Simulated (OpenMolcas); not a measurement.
**BCl (charge +1): single-point calculation**

- system: BCl, charge +1, multiplicity 2
- method: HF/STO-3G, UHF (OpenMolcas 26.06)

The geometry is that of the parent species in another charge or spin state. The geometry comes from this level: PBE0-D4/def2-TZVP.

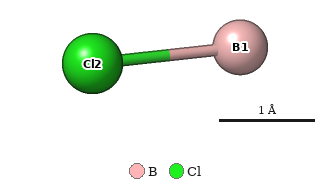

Figure 1. The structure (ball-and-stick view, seen at a tilt; atoms are numbered from 1 in the order of the input). Bond lengths as drawn: B–Cl 1.72 Å.

Key numbers

- outcome: converged
- total energy: −478.580543 hartree
- basis functions: 14
- ⟨S²⟩: 0.763
- hardware: 1 thread of Arm Neoverse V1, 24 GiB of memory available, shared host
- wall time: 1.9 s
- peak memory: 0.37 GiB

Input
```
* BCl Hartree-Fock
&GATEWAY
BasLib
$CurrDir
Coord
2
angstrom
B        0.000000       0.000000      -0.069660
Cl       0.000000       0.000000       1.648190
Basis
STO-3G
Group
NoSym
&SEWARD
&SCF
UHF
Charge
1
Spin
2
Scramble
0.25
PrOrbitals
1 1
```

Run as:
```bash
export MOLCAS_MEM=1860
pymolcas step1.input > step1.log
```

What the program printed
```
--- Start Module: gateway ---

                                              &GATEWAY

                       available to each process: 1.9 GB of memory, 1 thread

 Basis Set     1 Label: B.STO-3G
 Basis set is read from library:.
 basistype.tbl is not found

 Basis Set     2 Label: CL.STO-3G
 Basis set is read from library:.
 basistype.tbl is not found

++    Symmetry information:
      ---------------------

                    Character Table for C1

                             E
                    a        1  x, y, xy, Rz, z, xz, Ry, yz, Rx, I
--

++    Basis set information:
      ----------------------

      Basis set label: B.STO-3G.........

      Electronic valence basis set:
      ------------------
      Associated Effective Charge   5.000000 au
      Associated Actual Charge      5.000000 au
      Nuclear Model: Point charge

      Shell  nPrim  nBasis  Cartesian Spherical Contaminant
         s       6       2        X
         p       3       1        X

      Basis set label: CL.STO-3G.........

      Electronic valence basis set:
      ------------------
      Associated Effective Charge  17.000000 au
      Associated Actual Charge     17.000000 au
      Nuclear Model: Point charge

      Shell  nPrim  nBasis  Cartesian Spherical Contaminant
         s       9       3        X
         p       6       2        X
--

++    Molecular structure info:
      -------------------------

                    ************************************************
                    **** Cartesian Coordinates / bohr, angstrom ****
                    ************************************************

     Center  Label                x              y              z                     x              y              z
        1      B1               0.000000       0.000000      -0.131638              0.000000       0.000000      -0.069660
        2      CL2              0.000000       0.000000       3.114628              0.000000       0.000000       1.648190
--

            Nuclear Potential Energy             26.18392927 au

--- Stop Module: gateway /rc=_RC_ALL_IS_WELL_ ---

--- Start Module: seward ---

                                              &SEWARD

                       available to each process: 1.9 GB of memory, 1 thread

               SEWARD will generate:
                  Multipole Moment integrals up to order  2
                  Kinetic Energy integrals
                  Nuclear Attraction integrals (point charge)
                  One-Electron Hamiltonian integrals
                  Velocity integrals
                  Orbital angular momentum around (  0.0000   0.0000   2.3373 )
                  Velocity quadrupole around (  0.0000   0.0000   2.3373 )
                  Two-Electron Repulsion integrals

                   Integrals are discarded if absolute value <: 1.00E-14
                   Integral cutoff threshold is set to       <: 1.00E-16

            Nuclear Potential Energy             26.18392927 au

      Basis set specifications :
      Symmetry species         a
      Basis functions           14

--- Stop Module: seward /rc=_RC_ALL_IS_WELL_ ---

--- Start Module: scf ---

                                                &SCF

                       available to each process: 1.9 GB of memory, 1 thread

++    Input section:
      --------------

      Header of the integral files:

      Cartesian coordinates in angstrom:
      -----------------------------------------------------
      No.  Label        X            Y            Z
      -----------------------------------------------------
       1   B1         0.00000000   0.00000000  -0.06966000
       2   CL2        0.00000000   0.00000000   1.64819000
      -----------------------------------------------------
      Nuclear repulsion energy =   26.18392927
--

++    Orbital specifications:
      -----------------------

      Symmetry species               1
                                     a
      Frozen orbitals                0
      Start temperature = 0.500
      End temperature   = 0.010
      Temperature Factor= 0.460
      Deleted orbitals               0
      Total number of orbitals      14
      Number of basis functions     14
--

      Molecular charge                           1.000

++    Optimization specifications:
      ----------------------------

      SCF Algorithm: Conventional USCF
      D(i)-D(i-1) density differences are used
      Number of density matrices in core                 5
      Maximum number of NDDO SCF iterations            400
      Maximum number of HF SCF iterations              400
      Threshold for SCF energy change             1.00E-09
      Threshold for density matrix                1.00E-04
      Threshold for Fock matrix                   1.50E-04
      Threshold for linear dependence             1.00E-09
      Threshold at which DIIS is turned on        1.50E-01
      Maximum depth in the DIIS procedure                5
      Maximum depth in the BFGS Hessian update          30
      Threshold at which QNR/C2DIIS is turned on  7.50E-02
      Threshold for Norm(delta) (QNR/C2DIIS)      1.00E-03
      All orbitals punched on: UHFORB
--

      Input vectors read from INPORB
      Orbital file label: *Guess orbitals
      Start orbitals are scrambled in order to introduce symmetry breaking

++ Convergence information
                               UHF SCF        iterations: Energy and convergence statistics

Iter     Tot. SCF        One-elec.       Two-elec.     Energy      Max Dij or  Max Fij      DNorm      TNorm      AccCon     Time
         Energy          Energy          Energy        Change      Delta Norm                                                in Sec.
   1  -475.908573416  -697.810412687   195.717910001   0.00E+00    1.32E-01*   2.20E+01*    7.20E+00   7.32E+01   None         0.
   2  -477.649843166  -705.868648212   202.034875776  -1.74E+00*   3.48E-01*   3.83E-01*    2.70E+00   7.46E+01   EDIIS        0.
   3  -478.133024751  -704.432553090   200.115599069  -4.83E-01*   1.52E-01*   5.66E-02*    2.40E+00   7.42E+01   EDIIS        0.
   4  -478.498606158  -706.539624939   201.857089511  -3.66E-01*   2.23E-01*   9.52E-02*    1.15E+00   7.46E+01   EDIIS        0.
   5  -478.568198795  -705.150948586   200.398820522  -6.96E-02*   8.51E-02*   4.29E-02*    8.27E-01   7.43E+01   EDIIS        0.
   6  -478.575726767  -705.637307493   200.877651457  -7.53E-03*   4.91E-02*   2.04E-02*    3.34E-01   7.44E+01   EDIIS        0.

       Fermi aufbau procedure completed!
      nOcc(alpha)=   11
      nOcc(beta) =   10

   7  -478.578256009  -705.439614601   200.677429322  -2.53E-03*   3.18E-02*   1.54E-02*    1.84E-01   7.44E+01   c2DIIS       0.
   8  -478.579723378  -705.550955776   200.787303128  -1.47E-03*   4.25E-02*   6.19E-03*    1.33E-01   7.44E+01   QNRc2DIIS    0.
   9  -478.580121561  -705.465736237   200.701685406  -3.98E-04*   6.33E-02*   4.35E-03*    7.02E-02   7.44E+01   QNRc2DIIS    0.
  10  -478.580463790  -705.454906952   200.690513892  -3.42E-04*   3.72E-02*   2.48E-03*    1.06E-01   7.44E+01   QNRc2DIIS    0.
  11  -478.580541101  -705.485790964   200.721320593  -7.73E-05*   4.32E-03*   3.70E-04*    6.26E-02   7.44E+01   QNRc2DIIS    0.
  12  -478.580542651  -705.485399976   200.720928054  -1.55E-06*   6.05E-04    8.27E-05     7.74E-03   7.44E+01   QNRc2DIIS    0.
  13  -478.580542714  -705.485661525   200.721189540  -6.29E-08*   8.26E-04    6.30E-05     1.03E-03   7.44E+01   QNRc2DIIS    0.
  14  -478.580542761  -705.485795626   200.721323595  -4.64E-08*   1.51E-04    1.35E-05     1.47E-03   7.44E+01   QNRc2DIIS    0.
  15  -478.580542762  -705.485785527   200.721313495  -1.61E-09*   2.10E-05    2.23E-06     2.39E-04   7.44E+01   QNRc2DIIS    0.
  16  -478.580542762  -705.485787664   200.721315631  -7.94E-11    2.45E-05    1.33E-06     3.29E-05   7.44E+01   QNRc2DIIS    0.

       Convergence after  16 Iterations
--

 *****************************************************************************************************************************
 *                                             SCF/KS-DFT Program, Final results                                             *
 *                                                       Final Results                                                       *
 *****************************************************************************************************************************

::    Total SCF energy                               -478.5805427625
      One-electron energy                            -705.4857876637
      Two-electron energy                             200.7213156313
      Nuclear repulsion energy                         26.1839292699
      Kinetic energy (interpolated)                   469.5171323714
      Virial theorem                                    1.0193036841
      Total spin, S(S+1)                                0.7630885796
      Total spin, S                                     0.5065230149
      Max non-diagonal density matrix element           0.0000116390
      Max non-diagonal Fock matrix element              0.0000022162

      All orbitals with orbital energies smaller than  E(LUMO)+0.5 are printed

++    Molecular orbitals:
      -------------------

      Title: UHF orbitals (alpha)

      Molecular orbitals for symmetry species 1: a

          Orbital            1         2         3         4         5         6         7         8         9        10
          Energy         -104.1648  -10.8256   -8.2718   -8.2627   -8.2627   -7.9939   -1.4055   -0.9391   -0.7955   -0.7710
          Occ. No.          1.0000    1.0000    1.0000    1.0000    1.0000    1.0000    1.0000    1.0000    1.0000    1.0000

          Orbital           11        12        13        14
          Energy           -0.7710   -0.2038   -0.2038    0.1068
          Occ. No.          1.0000    0.0000    0.0000    0.0000

--

      All orbitals with orbital energies smaller than  E(LUMO)+0.5 are printed

++    Molecular orbitals:
      -------------------

      Title: UHF orbitals (beta)

      Molecular orbitals for symmetry species 1: a

          Orbital            1         2         3         4         5         6         7         8         9        10
          Energy         -104.1648  -10.8256   -8.2671   -8.2647   -8.2647   -7.9542   -1.3989   -0.8869   -0.7764   -0.7764
          Occ. No.          1.0000    1.0000    1.0000    1.0000    1.0000    1.0000    1.0000    1.0000    1.0000    1.0000

          Orbital           11        12        13        14
          Energy           -0.2370   -0.1230   -0.1230    0.1674
          Occ. No.          0.0000    0.0000    0.0000    0.0000

--

++    Molecular charges:
      ------------------

      Mulliken charges per centre and basis function type
      ---------------------------------------------------

                            B1                      CL2
                     alpha        beta       alpha        beta
      1s           1.8333      1.3051      2.9818      2.9870
      2px          0.1188      0.0723      1.8812      1.9277
      2pz          0.5115      0.1334      1.6734      1.5745
      2py          0.1188      0.0723      1.8812      1.9277
      Total        2.5822      1.5831      8.4178      8.4169
      Total              4.1653                 16.8347

      Charge            0.8347                  0.1653

      Total electronic charge=   21.000000

      Total            charge=    1.000000
--

++    Molecular orbitals:
      -------------------

      Title: Natural orbitals

      Molecular orbitals for symmetry species 1: a

          Orbital            1         2         3         4         5         6         7         8         9        10
          Energy         -104.1648  -10.8256   -8.2693   -8.2637   -8.2637   -7.9705   -1.3960   -0.9103   -0.7728   -0.7728
          Occ. No.          2.0000    2.0000    2.0000    2.0000    2.0000    2.0000    2.0000    1.9993    1.9971    1.9971

          Orbital           11        12        13        14
          Energy           -0.5196   -0.1643   -0.1643    0.1279
          Occ. No.          1.0000    0.0029    0.0029    0.0007

--

++    Molecular properties:
      ---------------------

      Charge (e):
                      =    1.0000
      Dipole Moment (debye):
      Origin of the operator (angstrom)=    0.0000    0.0000    1.2369
                   X=  5.3488E-07               Y=  1.2274E-07               Z= -5.2825E+00           Total=  5.2825E+00
      Center of Charge (angstrom)
                     X=    0.00000011               Y=    0.00000003               Z=    0.13708031
      Quadrupole Moment (debye*angstrom):
      Origin of the operator (angstrom)=    0.0000    0.0000    1.2369
                  XX= -1.4543E+01              XY=  1.3495E-08              XZ= -1.0012E-06              YY= -1.4543E+01
                  YZ=  1.0006E-06              ZZ= -7.6830E+00
      In traceless form (debye*angstrom)
                  XX= -3.4298E+00              XY=  2.0242E-08              XZ= -1.5017E-06              YY= -3.4298E+00
                  YZ=  1.5008E-06              ZZ=  6.8596E+00
--

--- Stop Module: scf /rc=_RC_ALL_IS_WELL_ ---

.##################.
.# Happy landing! #.
.##################.

    Timing: Wall=1.61 User=1.20 System=0.41
```

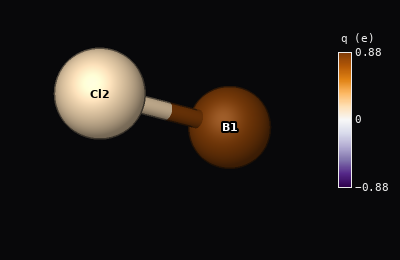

Figure 2. Mulliken charges, as the colour of each atom (ball-and-stick view, seen at an oblique angle; atoms are numbered from 1 in the order of the input). By element: B +0.83 and Cl +0.17 e.
